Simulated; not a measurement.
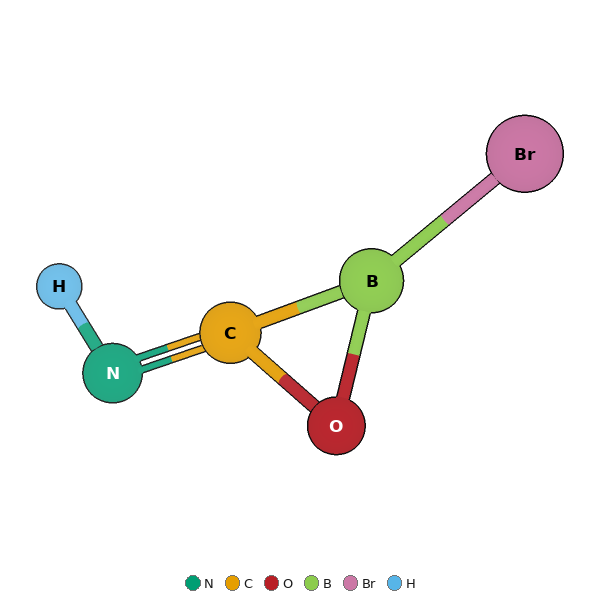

The picture shows the input geometry.

Input file:

```yaml
crystal:
  periodic: [false, false, false]
  atoms:
    - {symbol: N, position_ang: [-0.665334, -0.597659, 1.432670]}
    - {symbol: C, position_ang: [-0.131257, -0.214574, 0.387771]}
    - {symbol: O, position_ang: [1.055659, -0.778730, -0.245553]}
    - {symbol: B, position_ang: [0.487907, 0.269878, -0.871715]}
    - {symbol: Br, position_ang: [0.776002, 1.290723, -2.406780]}
    - {symbol: H, position_ang: [-1.480877, -0.033637, 1.657407]}
basis:
  gaussian: {orbitals: def2-SVP}
hamiltonian: {xc: {name: BLYP}, dispersion: d4}
md: {timestep: 1 fs, n_steps: 50, ensemble: nvt_langevin, temperature: 300, initial_velocities: maxwell_boltzmann, friction: 0.01, seed: 99}
```

Command:

```sh
dft run in.yaml --threads 2 --pin off --events-out ev --progress --plain --max-ram 4352MiB
```

Output (its end):

```
mean field -75299.98320543 eV, -2767.2233426377 hartree, gradient 1.8e-5 eV, S^2 0.000000; 1 other end points of the search recorded, 0 dependent functions left out
the calculation of the forces begins
reference -75299.98350637 eV, -2767.2233536972 hartree; 31, 31 occupied and 62, 62 virtual orbitals, 1030 factors
md step    50: t =    50.00 fs  T =   252.1 K  F+E_penalty+E_count = -75300.27357487 eV  E_kin = 0.195533 eV  (31 SCF iters, 3 dispersion substeps)
Total energy: -75300.27387581 eV, -2767.2340245771 hartree
Atom 0 at    -0.656285    -0.902510     1.344365 Å, force     0.611494     1.904885    -2.189559 eV/Å
Atom 1 at    -0.286495    -0.216401     0.349756 Å, force    -0.199116    -1.312334     1.099799 eV/Å
Atom 2 at     1.261506    -0.900860    -0.445182 Å, force     1.105590    -1.104669    -0.000579 eV/Å
Atom 3 at     0.655222     0.099880    -0.942050 Å, force    -1.206458     0.950681     0.428960 eV/Å
Atom 4 at     0.782048     1.371003    -2.415252 Å, force    -0.140191    -0.327015     0.447808 eV/Å
Atom 5 at    -1.501754    -0.492901     1.772623 Å, force    -0.171319    -0.111549     0.213572 eV/Å
Dipole moment:    -0.515331     0.263460     0.228377 e Å
```

The run converged.

Run time: the calculation behind this (6 atoms in its input) took 73 s of wall time on 2 threads of Arm Neoverse V1. The host was shared with other jobs. The program was a development build.
